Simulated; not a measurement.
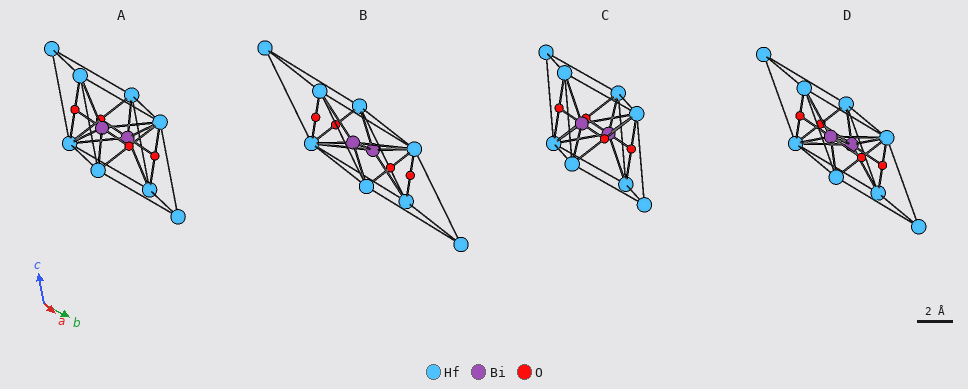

4 geometries from one relaxation of solid HfBi$_{2}$O$_{2}$ (a generated structure, set up in I4/mmm) (coarse preliminary run), in shuffled order. The picture is a ball-and-stick view of the cell of the calculation, seen slightly off an axis.

Theory: DFT PBE, scalar-relativistic, plane waves, PAW. (plane-wave cutoff 420 eV; k-point mesh 4 × 4 × 4; occupations gaussian; smearing width 0.1 eV; no spin polarisation; cell and atoms relaxed; force threshold 0.04 eV/Å; at most 70 steps)

Put them in the order of the run, from the start to the converged end.

Answer. C, A, D, B. They are steps 0, 4, 10, 22, at +4251 meV per atom, +1443 meV per atom, +438 meV per atom relative to the last. No atom moves by more than 0.005 Å relative to the cell. The volume changes by −9.4 %, with a = b = c 5.324 → 6.376 Å (+19.8 %), α 114.1° → 140.6°, β 114.1° → 140.6°, γ 100.5° → 56.9°. Some distances before and after: Bi–O 1.703 → 2.803 Å, Bi–Bi 4.093 → 3.036 Å, Hf–O 2.894 → 2.147 Å, Bi–Hf 3.358 → 3.531 Å. Bonds break: Bi–O (1.70 → 2.80 Å). Among the angles between lasting bonds that change: Hf–Bi–Hf 119.1° → 74.9°, Hf–Bi–Hf 104.9° → 129.1°. The space group stays I4/mmm (No. 139). Over 19 accepted moves (22 points after the start) the energy falls by 4251 meV per atom. All forces vanish by symmetry, so only the cell relaxes. Pressure: 59.30 GPa at the start and −0.04 GPa at the end. The SCF was repeated 3 times at an unchanged geometry on a basis and grid sized afresh for the cell, which shifted the energy by 191 meV per atom at most.

The PBE cell relaxation behind this (5 atoms in its input) needed 48 s of wall time on one thread of Intel Xeon 6975P-C (Granite Rapids), with a peak memory of 0.49 GiB. Command: `dft run input.yaml --threads 1 --pin off --max-ram 2560MiB --backend cpu --events-out ev --progress --plain --runs-dir out`. The host was shared, and the program was a development build.
